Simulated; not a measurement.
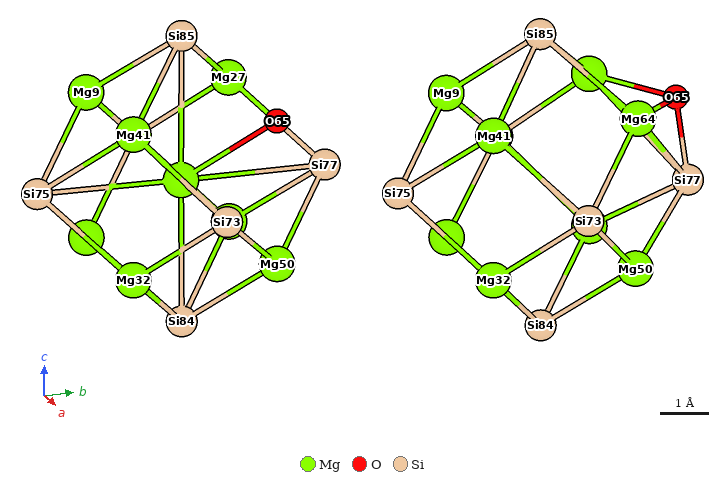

Two geometries of a defect cell of composition Mg64OSi32, drawn at one scale. One is the start of a relaxation, the other its converged end. A ball-and-stick model of the atoms within 4.2 Å of the atom that moves most (axes of the cell of the calculation (origin shifted)), seen slightly off an axis.

Computed with DFT, PBEsol, PAW, plane waves. (plane-wave cutoff 420 eV; k-point mesh 1 × 1 × 1; mesh shifted by (0.25, 0.25, 0.25); no spin polarisation; atoms relaxed in a fixed cell; force threshold 0.03 eV/Å; at most 80 steps)

**Which geometry has the lower energy?**

The right one is the relaxed one. The energy falls by 7.276 eV per cell of the calculation in 22 accepted moves (23 points after the start). The largest force component goes from 1.4 to 0.009 eV/Å. 1 step only repeated the SCF at the same geometry. The largest move is that of a Mg atom, 2.73 Å along [1 1 1]. By element the largest moves are Mg 2.73 Å, O 2.17 Å, Si 0.32 Å. The lattice vectors keep their values. Among the contacts that change: Mg–Mg 2.734 → 5.476 Å, Mg–Si 3.109 → 5.310 Å, Mg–Si 3.169 → 5.280 Å, Mg–Si 3.203 → 5.137 Å. New bonds form, among them: Mg–O (3.11 → 2.05 Å), O–Si (2.71 → 1.80 Å). The run took 100 s on 1 × NVIDIA H100 80GB HBM3 with 5 threads of AMD EPYC 7R13 Processor, peak memory 1.6 GiB.
